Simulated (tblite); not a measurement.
# C$_{3}$H$_{6}$GeO$_{3}$: geometry relaxation (part 1 of 2)

The run: geometry relaxation of C$_{3}$H$_{6}$GeO$_{3}$, SMILES [CH3][GeH2][C](=O)OC=O. Method and program: GFN2-xTB geometry optimisation, gas phase (tblite 0.8.0).

It belongs to a series of runs on one base structure; here: terminal Ge group replaced by H.

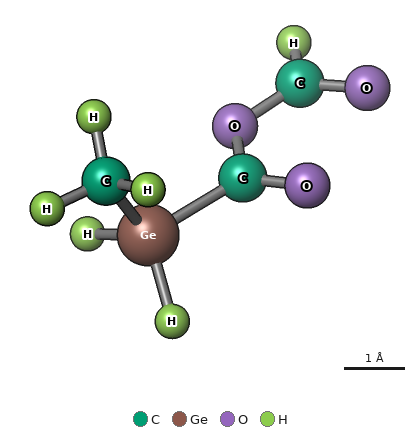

**Figure 1.** The structure as given in the input (ball-and-stick view, seen at a tilt). Sticks mark near contacts. Bond lengths as drawn: C–Ge 1.91 to 1.94 Å, C–H 1.08 to 1.14 Å, C–O 1.24 to 1.38 Å and Ge–H 1.53 to 1.54 Å.

Input:
```
{"job": {"kind": "relax", "xc": "GFN2-xTB", "basis": "xTB"}, "charge": 0, "multiplicity": 1}
C     -2.189200     0.490900     0.465200
Ge    -1.080200    -0.618900    -0.630900
C      0.709700    -0.502900     0.098200
O      1.082400    -1.133700     1.095200
O      1.581900     0.350000    -0.550600
C      2.878900     0.486800    -0.093400
O      3.329200    -0.123500     0.909200
H     -1.803800     1.551700     0.499800
H     -2.252000     0.018200     1.460000
H     -3.245300     0.537000     0.040900
H     -1.478800    -2.103700    -0.638500
H     -1.096400    -0.106700    -2.075500
H      3.559300     1.155300    -0.597400
```

The first line tells a small driver script what to run in tblite; the rest is the geometry in Å.

Machine: 1 CPU thread, shared host.

Launch command:
```bash
OMP_NUM_THREADS=1 python <driver script> task.json out
```

What the program printed:
```
step      E/eV     max force
  0    -640.94952    5.245
  1    -641.04141    6.988
  2    -641.39489    1.258
  3    -641.43381    0.782
  4    -641.48284    1.007
  5    -641.50281    1.193
  6    -641.52096    0.510
  7    -641.53184    0.399
  8    -641.53851    0.508
  9    -641.54867    0.513
 10    -641.55612    0.313
 11    -641.56105    0.175
 12    -641.56379    0.165
 13    -641.56697    0.203
 14    -641.57038    0.261
 15    -641.57344    0.218
 16    -641.57577    0.131
 17    -641.57765    0.147
 18    -641.57972    0.168
 19    -641.58237    0.240
 20    -641.58545    0.220
 21    -641.58860    0.163
 22    -641.59143    0.156
 23    -641.59389    0.144
 24    -641.59613    0.182
 25    -641.59804    0.136
 26    -641.59967    0.168
 27    -641.60098    0.131
 28    -641.60175    0.070
 29    -641.60212    0.047
 30    -641.60234    0.041
 31    -641.60253    0.036
 32    -641.60270    0.032
 33    -641.60282    0.033
 34    -641.60294    0.032
 35    -641.60309    0.032
 36    -641.60327    0.032
 37    -641.60341    0.027
 38    -641.60350    0.022
 39    -641.60358    0.023
 40    -641.60366    0.027
 41    -641.60374    0.020
 42    -641.60379    0.017
 43    -641.60381    0.012
 44    -641.60383    0.015
 45    -641.60385    0.017
 46    -641.60388    0.012
 47    -641.60390    0.013
 48    -641.60392    0.013
 49    -641.60395    0.025
 50    -641.60400    0.033
 51    -641.60407    0.031
 52    -641.60414    0.028
 53    -641.60421    0.032
 54    -641.60430    0.030
 55    -641.60440    0.036
 56    -641.60447    0.028
 57    -641.60451    0.016
 58    -641.60454    0.016
 59    -641.60458    0.020
 60    -641.60463    0.028
 61    -641.60469    0.026
 62    -641.60473    0.016
 63    -641.60476    0.013
 64    -641.60478    0.011
 65    -641.60480    0.011
 66    -641.60482    0.012
 67    -641.60485    0.013
 68    -641.60487    0.015
 69    -641.60490    0.023
 70    -641.60496    0.030
 71    -641.60508    0.036
 72    -641.60527    0.053
 73    -641.60552    0.066
 74    -641.60576    0.056
 75    -641.60589    0.086
 76    -641.60599    0.032
 77    -641.60604    0.028
 78    -641.60615    0.031
 79    -641.60624    0.039
 80    -641.60650    0.056
 81    -641.60680    0.065
 82    -641.60711    0.051
 83    -641.60730    0.036
 84    -641.60742    0.030
 85    -641.60754    0.053
 86    -641.60771    0.061
 87    -641.60795    0.055
 88    -641.60823    0.022
 89    -641.60834    0.033
 90    -641.60841    0.026
 91    -641.60847    0.028
 92    -641.60854    0.036
 93    -641.60860    0.037
 94    -641.60866    0.034
 95    -641.60870    0.026
 96    -641.60873    0.026
 97    -641.60877    0.019
 98    -641.60881    0.014
 99    -641.60884    0.018
100    -641.60886    0.017
101    -641.60889    0.016
102    -641.60894    0.023
103    -641.60903    0.030
104    -641.60925    0.041
105    -641.60962    0.053
106    -641.61006    0.065
107    -641.61006    0.248
108    -641.61067    0.137
109    -641.61099    0.048
110    -641.61112    0.039
111    -641.61125    0.046
112    -641.61138    0.026
113    -641.61146    0.026
114    -641.61157    0.019
115    -641.61166    0.038
116    -641.61176    0.044
117    -641.61182    0.031
118    -641.61190    0.013
119    -641.61193    0.014
120    -641.61196    0.023
121    -641.61197    0.013
122    -641.61199    0.021
123    -641.61199    0.010
```

Trajectory as extended XYZ (Å, eV, eV/Å), 37 of the 124 frames kept, from step=0 to step=123:
```
13
Properties=species:S:1:pos:R:3:forces:R:3 step=0 energy=-640.94952
C    -2.1892    0.4909    0.4652   -1.4710   0.9640   0.1700
Ge   -1.0802   -0.6189   -0.6309   -0.1240  -0.5980  -1.3050
C     0.7097   -0.5029    0.0982    2.3260  -1.5610   2.8260
O     1.0824   -1.1337    1.0952   -1.6110   1.3640  -2.4870
O     1.5819    0.3500   -0.5506    1.0310   0.3390   0.0940
C     2.8789    0.4868   -0.0934    0.6560  -2.9880   4.2610
O     3.3292   -0.1235    0.9092   -1.4370   2.2660  -3.6390
H    -1.8038    1.5517    0.4998   -0.3940  -1.1600   0.2250
H    -2.2520    0.0182    1.4600    0.0210   0.6090  -0.2690
H    -3.2453    0.5370    0.0409    1.2050  -0.0190   0.5630
H    -1.4788   -2.1037   -0.6385    0.1430   0.5360   0.0660
H    -1.0964   -0.1067   -2.0755    0.1220  -0.1720   0.2980
H     3.5593    1.1553   -0.5974   -0.4670   0.4190  -0.8040
13
Properties=species:S:1:pos:R:3:forces:R:3 step=3 energy=-641.43381
C    -2.2179    0.5059    0.4681    0.0550  -0.2020  -0.0900
Ge   -1.0791   -0.6283   -0.6617    0.0980   0.0880  -0.1910
C     0.7428   -0.5127    0.1145    0.3170  -0.2660   0.2210
O     1.0597   -1.1321    1.0847   -0.3820   0.0820  -0.2440
O     1.6118    0.3553   -0.5419    0.2960  -0.0350   0.2000
C     2.8814    0.4623   -0.0565    0.3010  -0.0890   0.3380
O     3.3216   -0.1097    0.8866    0.0760   0.0270  -0.0150
H    -1.8149    1.5221    0.5078   -0.1260  -0.2530   0.1730
H    -2.2525    0.0385    1.4531   -0.0440   0.3530   0.0230
H    -3.2215    0.5383    0.0545   -0.0650   0.0700   0.0900
H    -1.4753   -2.0886   -0.6369    0.0580   0.2400   0.0130
H    -1.0927   -0.1118   -2.0705    0.0810  -0.0610  -0.1080
H     3.5324    1.1611   -0.6194   -0.6640   0.0480  -0.4110
13
Properties=species:S:1:pos:R:3:forces:R:3 step=7 energy=-641.53184
C    -2.2172    0.4826    0.4546   -0.0930   0.1580   0.1440
Ge   -1.0558   -0.6127   -0.6841   -0.0250   0.0590  -0.0750
C     0.7602   -0.5276    0.1069   -0.1010  -0.0960   0.1670
O     1.0211   -1.1471    1.0903   -0.0240  -0.0590  -0.0010
O     1.6408    0.3402   -0.5103   -0.0670  -0.1410   0.0730
C     2.9054    0.4568   -0.0295    0.0170  -0.1100   0.0990
O     3.3607   -0.1113    0.9062    0.1740   0.2720  -0.2350
H    -1.8276    1.4957    0.5297    0.0210   0.0450  -0.0510
H    -2.2589    0.0801    1.4646    0.0010  -0.0760  -0.0210
H    -3.2315    0.5449    0.0656    0.0410  -0.0660  -0.0120
H    -1.4668   -2.0551   -0.6363    0.0320   0.0400  -0.0280
H    -1.0798   -0.1183   -2.0973    0.0600   0.0050  -0.1120
H     3.4450    1.1722   -0.6781   -0.0380  -0.0300   0.0520
13
Properties=species:S:1:pos:R:3:forces:R:3 step=10 energy=-641.55612
C    -2.2238    0.4912    0.4635    0.0330   0.0300  -0.0330
Ge   -1.0519   -0.5928   -0.6966   -0.1970   0.0270  -0.0370
C     0.7453   -0.5454    0.1238    0.0500  -0.0340   0.1040
O     1.0049   -1.1693    1.1017   -0.0180  -0.1850   0.1880
O     1.6350    0.3087   -0.4868    0.1190   0.0100  -0.0010
C     2.9073    0.4512   -0.0264    0.0760  -0.0230   0.0590
O     3.4181   -0.0824    0.9011   -0.1390   0.1420  -0.2420
H    -1.8271    1.5022    0.5303   -0.0680   0.0430  -0.0070
H    -2.2613    0.0800    1.4720    0.0280  -0.0380  -0.1010
H    -3.2359    0.5373    0.0660    0.0570   0.0050   0.0340
H    -1.4587   -2.0364   -0.6418   -0.0050   0.0200  -0.0550
H    -1.0638   -0.1187   -2.1297    0.0690  -0.0070   0.0950
H     3.4074    1.1748   -0.6948   -0.0060   0.0110  -0.0040
13
Properties=species:S:1:pos:R:3:forces:R:3 step=14 energy=-641.57038
C    -2.2224    0.5023    0.4602   -0.0350   0.0220  -0.0200
Ge   -1.0637   -0.5786   -0.7002    0.2380  -0.0670   0.0840
C     0.7407   -0.5692    0.1578   -0.0190  -0.0490   0.0010
O     0.9903   -1.2082    1.1304    0.0290   0.0540  -0.0590
O     1.6366    0.2811   -0.4682   -0.1130  -0.0510   0.0210
C     2.9102    0.4568   -0.0368   -0.0490   0.0300  -0.0590
O     3.4455   -0.0557    0.8842    0.0310  -0.0530   0.0870
H    -1.8408    1.5182    0.5307   -0.0360   0.0210   0.0190
H    -2.2548    0.0716    1.4588    0.0500   0.0050  -0.0140
H    -3.2348    0.5361    0.0712   -0.0620   0.0370  -0.0170
H    -1.4588   -2.0229   -0.6583   -0.0750  -0.0200  -0.0430
H    -1.0384   -0.1175   -2.1329    0.0650   0.0390   0.0610
H     3.3858    1.1865   -0.7146   -0.0240   0.0330  -0.0590
13
Properties=species:S:1:pos:R:3:forces:R:3 step=17 energy=-641.57765
C    -2.2230    0.5086    0.4516   -0.0220   0.0010   0.0240
Ge   -1.0464   -0.5806   -0.6904   -0.0470  -0.0090  -0.0190
C     0.7408   -0.5870    0.1751    0.0450  -0.0040  -0.0210
O     0.9886   -1.2270    1.1456    0.1050   0.0240   0.0190
O     1.6287    0.2644   -0.4581    0.0030   0.0380  -0.0270
C     2.9080    0.4614   -0.0448   -0.0350  -0.0710   0.0770
O     3.4522   -0.0458    0.8770   -0.0100   0.0790  -0.1020
H    -1.8559    1.5296    0.5340    0.0140  -0.0170  -0.0130
H    -2.2435    0.0685    1.4464    0.0040   0.0270   0.0270
H    -3.2407    0.5418    0.0726    0.0060  -0.0230  -0.0400
H    -1.4709   -2.0189   -0.6744   -0.0550   0.0040  -0.0120
H    -1.0136   -0.1114   -2.1190    0.0960   0.0420   0.0330
H     3.3713    1.1969   -0.7333   -0.1020  -0.0910   0.0550
13
Properties=species:S:1:pos:R:3:forces:R:3 step=20 energy=-641.58545
C    -2.2280    0.5154    0.4470    0.0700  -0.0560  -0.0100
Ge   -1.0335   -0.5836   -0.6819   -0.2170   0.0380  -0.0010
C     0.7463   -0.6098    0.1914   -0.0370   0.0040   0.0250
O     1.0083   -1.2412    1.1631    0.0990  -0.0230   0.0410
O     1.6160    0.2490   -0.4495    0.0190   0.0010  -0.0040
C     2.8943    0.4593   -0.0491    0.0090   0.0490  -0.0470
O     3.4680   -0.0264    0.8635   -0.0340  -0.0710   0.0730
H    -1.8690    1.5390    0.5347    0.0290  -0.0320  -0.0460
H    -2.2316    0.0713    1.4404   -0.0810   0.0400   0.0320
H    -3.2470    0.5423    0.0657    0.0810  -0.0580   0.0050
H    -1.4961   -2.0124   -0.6952   -0.0290   0.0280  -0.0040
H    -0.9644   -0.0951   -2.1006    0.0960   0.0350   0.0020
H     3.3322    1.1927   -0.7472   -0.0040   0.0470  -0.0660
13
Properties=species:S:1:pos:R:3:forces:R:3 step=24 energy=-641.59613
C    -2.2249    0.5172    0.4432   -0.0190   0.0020   0.0550
Ge   -1.0414   -0.5886   -0.6674    0.1800  -0.0230   0.0040
C     0.7474   -0.6387    0.2209    0.0080   0.0120   0.0260
O     1.0564   -1.2588    1.1862   -0.0960  -0.0330  -0.0380
O     1.5968    0.2307   -0.4426   -0.0370  -0.0010  -0.0110
C     2.8765    0.4616   -0.0601   -0.0220   0.0050  -0.0390
O     3.4671   -0.0118    0.8494   -0.0310   0.0130  -0.0210
H    -1.8784    1.5446    0.5231    0.0630  -0.0120  -0.0440
H    -2.2335    0.0829    1.4398   -0.0840   0.0320   0.0740
H    -3.2396    0.5310    0.0559   -0.0130  -0.0340  -0.0020
H    -1.5426   -2.0023   -0.7257   -0.0190   0.0170  -0.0120
H    -0.8759   -0.0637   -2.0653    0.0290   0.0020   0.0080
H     3.2876    1.1963   -0.7751    0.0410   0.0200   0.0000
13
Properties=species:S:1:pos:R:3:forces:R:3 step=27 energy=-641.60098
C    -2.2229    0.5135    0.4488    0.0010  -0.0190  -0.0040
Ge   -1.0286   -0.5932   -0.6607   -0.0410   0.0120   0.0250
C     0.7477   -0.6435    0.2300    0.0460  -0.0200  -0.0340
O     1.0646   -1.2675    1.1888   -0.0500  -0.0410   0.0330
O     1.5870    0.2282   -0.4437    0.0260   0.0370  -0.0040
C     2.8686    0.4642   -0.0686   -0.0080  -0.0170   0.0290
O     3.4556   -0.0101    0.8441   -0.0120   0.0780  -0.1040
H    -1.8697    1.5407    0.5108    0.0110  -0.0260  -0.0050
H    -2.2510    0.0950    1.4530   -0.0100   0.0340   0.0130
H    -3.2346    0.5200    0.0521    0.0090   0.0030  -0.0160
H    -1.5615   -1.9963   -0.7362    0.0320   0.0230  -0.0190
H    -0.8408   -0.0517   -2.0510    0.0010  -0.0110   0.0320
H     3.2812    1.2011   -0.7851   -0.0050  -0.0530   0.0550
13
Properties=species:S:1:pos:R:3:forces:R:3 step=31 energy=-641.60253
C    -2.2232    0.5129    0.4495   -0.0080   0.0090   0.0080
Ge   -1.0270   -0.5910   -0.6559    0.0120  -0.0170   0.0050
C     0.7488   -0.6560    0.2366   -0.0230  -0.0050   0.0020
O     1.0607   -1.2814    1.1967    0.0070   0.0040  -0.0250
O     1.5833    0.2214   -0.4372   -0.0150  -0.0090   0.0070
C     2.8639    0.4665   -0.0731    0.0030   0.0060  -0.0010
O     3.4642    0.0023    0.8345    0.0190  -0.0130   0.0280
H    -1.8694    1.5395    0.5069    0.0070   0.0050  -0.0050
H    -2.2556    0.1034    1.4571   -0.0030   0.0100   0.0080
H    -3.2330    0.5171    0.0486   -0.0010   0.0090  -0.0160
H    -1.5652   -1.9881   -0.7474    0.0140  -0.0200  -0.0150
H    -0.8202   -0.0473   -2.0420   -0.0150   0.0050   0.0270
H     3.2682    1.2011   -0.7920    0.0030   0.0170  -0.0230
13
Properties=species:S:1:pos:R:3:forces:R:3 step=34 energy=-641.60294
C    -2.2237    0.5125    0.4504   -0.0020   0.0080   0.0030
Ge   -1.0276   -0.5941   -0.6521   -0.0030  -0.0080   0.0030
C     0.7473   -0.6582    0.2355    0.0210   0.0180   0.0160
O     1.0625   -1.2830    1.1945    0.0080  -0.0240   0.0030
O     1.5810    0.2221   -0.4366    0.0150   0.0060   0.0000
C     2.8628    0.4676   -0.0733    0.0070  -0.0080   0.0030
O     3.4639    0.0030    0.8342   -0.0080   0.0100  -0.0090
H    -1.8671    1.5382    0.5043    0.0070   0.0110  -0.0070
H    -2.2583    0.1084    1.4600   -0.0140   0.0020   0.0040
H    -3.2316    0.5178    0.0445   -0.0030   0.0070   0.0000
H    -1.5638   -1.9904   -0.7523    0.0070  -0.0300  -0.0070
H    -0.8184   -0.0452   -2.0328   -0.0140   0.0160  -0.0130
H     3.2685    1.2017   -0.7940   -0.0210  -0.0090   0.0040
13
Properties=species:S:1:pos:R:3:forces:R:3 step=38 energy=-641.60350
C    -2.2251    0.5145    0.4520    0.0060  -0.0080  -0.0120
Ge   -1.0292   -0.5984   -0.6475    0.0060   0.0060  -0.0030
C     0.7483   -0.6594    0.2389    0.0010  -0.0220   0.0000
O     1.0647   -1.2925    1.1922    0.0210  -0.0020   0.0030
O     1.5811    0.2213   -0.4327   -0.0130  -0.0010   0.0080
C     2.8635    0.4680   -0.0734   -0.0100   0.0030  -0.0020
O     3.4679    0.0072    0.8335   -0.0010   0.0020  -0.0010
H    -1.8630    1.5393    0.4998   -0.0010  -0.0110  -0.0040
H    -2.2652    0.1160    1.4639   -0.0140   0.0080  -0.0120
H    -3.2307    0.5217    0.0399    0.0000   0.0100   0.0140
H    -1.5568   -1.9995   -0.7608    0.0090   0.0110   0.0100
H    -0.8220   -0.0393   -2.0258   -0.0110   0.0050  -0.0050
H     3.2622    1.2017   -0.7976    0.0070  -0.0010   0.0020
13
Properties=species:S:1:pos:R:3:forces:R:3 step=41 energy=-641.60374
C    -2.2248    0.5141    0.4508   -0.0120   0.0060   0.0060
Ge   -1.0288   -0.5992   -0.6463    0.0170  -0.0080  -0.0070
C     0.7496   -0.6631    0.2408   -0.0030  -0.0090   0.0030
O     1.0693   -1.2974    1.1922    0.0080  -0.0020  -0.0090
O     1.5794    0.2209   -0.4301   -0.0110   0.0000  -0.0020
C     2.8622    0.4686   -0.0737   -0.0040   0.0040   0.0030
O     3.4687    0.0094    0.8326    0.0010  -0.0080   0.0100
H    -1.8614    1.5382    0.4973    0.0100   0.0030  -0.0030
H    -2.2704    0.1201    1.4635    0.0040  -0.0070   0.0040
H    -3.2306    0.5249    0.0403   -0.0110   0.0030  -0.0130
H    -1.5529   -2.0015   -0.7624    0.0020   0.0130   0.0100
H    -0.8250   -0.0358   -2.0241   -0.0050  -0.0020   0.0070
H     3.2603    1.2013   -0.7986    0.0040   0.0080  -0.0100
13
Properties=species:S:1:pos:R:3:forces:R:3 step=44 energy=-641.60383
C    -2.2255    0.5142    0.4507   -0.0010   0.0000  -0.0020
Ge   -1.0278   -0.6006   -0.6454   -0.0090   0.0090   0.0080
C     0.7503   -0.6644    0.2407    0.0060   0.0040  -0.0010
O     1.0730   -1.2989    1.1908    0.0010  -0.0120  -0.0030
O     1.5780    0.2221   -0.4300    0.0060   0.0030   0.0030
C     2.8612    0.4691   -0.0734    0.0010   0.0020  -0.0010
O     3.4671    0.0090    0.8330   -0.0050   0.0030  -0.0020
H    -1.8594    1.5375    0.4956    0.0030  -0.0020   0.0010
H    -2.2725    0.1213    1.4640    0.0020  -0.0040  -0.0020
H    -3.2311    0.5265    0.0388    0.0020   0.0010  -0.0080
H    -1.5515   -2.0022   -0.7619   -0.0020   0.0020   0.0080
H    -0.8269   -0.0344   -2.0217    0.0010  -0.0040  -0.0020
H     3.2609    1.2013   -0.7989   -0.0060  -0.0020   0.0020
13
Properties=species:S:1:pos:R:3:forces:R:3 step=48 energy=-641.60392
C    -2.2267    0.5149    0.4502    0.0070   0.0020  -0.0010
Ge   -1.0279   -0.5993   -0.6434    0.0080  -0.0090  -0.0050
C     0.7516   -0.6660    0.2417   -0.0070   0.0000  -0.0010
O     1.0759   -1.3048    1.1885    0.0000  -0.0020  -0.0130
O     1.5775    0.2225   -0.4282   -0.0060   0.0020  -0.0010
C     2.8607    0.4701   -0.0734    0.0000  -0.0030   0.0030
O     3.4668    0.0103    0.8330    0.0070   0.0040   0.0020
H    -1.8576    1.5371    0.4948   -0.0070   0.0050   0.0070
H    -2.2737    0.1211    1.4632   -0.0090   0.0030  -0.0030
H    -3.2312    0.5284    0.0356    0.0070   0.0020   0.0030
H    -1.5506   -2.0011   -0.7590   -0.0050  -0.0020   0.0060
H    -0.8280   -0.0344   -2.0209    0.0040  -0.0050   0.0030
H     3.2587    1.2018   -0.7998    0.0030   0.0030   0.0010
13
Properties=species:S:1:pos:R:3:forces:R:3 step=51 energy=-641.60407
C    -2.2261    0.5160    0.4487   -0.0040   0.0110   0.0080
Ge   -1.0273   -0.5992   -0.6403    0.0040  -0.0230  -0.0210
C     0.7521   -0.6676    0.2417    0.0060  -0.0150  -0.0070
O     1.0813   -1.3158    1.1802    0.0000   0.0010  -0.0020
O     1.5757    0.2248   -0.4255   -0.0010   0.0040   0.0000
C     2.8597    0.4713   -0.0730    0.0000   0.0110   0.0090
O     3.4671    0.0135    0.8335    0.0020  -0.0020  -0.0010
H    -1.8559    1.5372    0.4956    0.0010   0.0200   0.0090
H    -2.2789    0.1220    1.4609   -0.0070  -0.0010   0.0120
H    -3.2286    0.5321    0.0306   -0.0090   0.0010  -0.0050
H    -1.5510   -2.0008   -0.7518   -0.0040  -0.0040   0.0020
H    -0.8287   -0.0361   -2.0184    0.0050  -0.0060  -0.0010
H     3.2563    1.2030   -0.8000    0.0080   0.0040  -0.0040
13
Properties=species:S:1:pos:R:3:forces:R:3 step=55 energy=-641.60440
C    -2.2256    0.5214    0.4471   -0.0040  -0.0020   0.0020
Ge   -1.0265   -0.6033   -0.6362   -0.0150   0.0240   0.0230
C     0.7557   -0.6753    0.2381    0.0110  -0.0110  -0.0110
O     1.0944   -1.3405    1.1611    0.0050  -0.0020   0.0100
O     1.5718    0.2316   -0.4190    0.0050   0.0010   0.0060
C     2.8572    0.4773   -0.0704    0.0010   0.0080  -0.0080
O     3.4673    0.0202    0.8346   -0.0040  -0.0010   0.0020
H    -1.8530    1.5422    0.5005    0.0010  -0.0130   0.0030
H    -2.2920    0.1242    1.4578   -0.0010   0.0100  -0.0020
H    -3.2240    0.5412    0.0179    0.0040   0.0070   0.0040
H    -1.5546   -2.0031   -0.7350   -0.0080  -0.0140  -0.0100
H    -0.8279   -0.0419   -2.0135    0.0030  -0.0100  -0.0230
H     3.2528    1.2066   -0.8008    0.0030   0.0050   0.0060
13
Properties=species:S:1:pos:R:3:forces:R:3 step=58 energy=-641.60454
C    -2.2260    0.5234    0.4472   -0.0020  -0.0010   0.0010
Ge   -1.0276   -0.6031   -0.6343    0.0050  -0.0070  -0.0020
C     0.7582   -0.6790    0.2350   -0.0030   0.0050   0.0090
O     1.0986   -1.3494    1.1537    0.0060   0.0010  -0.0070
O     1.5715    0.2348   -0.4163   -0.0020  -0.0050  -0.0070
C     2.8572    0.4802   -0.0690    0.0000  -0.0050  -0.0010
O     3.4671    0.0221    0.8357    0.0020   0.0030   0.0030
H    -1.8511    1.5429    0.5032    0.0030  -0.0030   0.0010
H    -2.2976    0.1257    1.4571    0.0010   0.0040   0.0030
H    -3.2224    0.5458    0.0138   -0.0030   0.0090   0.0020
H    -1.5553   -2.0051   -0.7282   -0.0050   0.0070  -0.0110
H    -0.8303   -0.0468   -2.0158   -0.0030  -0.0160   0.0020
H     3.2533    1.2088   -0.7998   -0.0010   0.0090   0.0060
```

The GFN2-xTB geometry optimisation behind this (13 atoms in its input) took 1.1 s on one thread of Arm Neoverse N1, with a peak memory of 0.18 GiB. The machine was shared with other jobs.
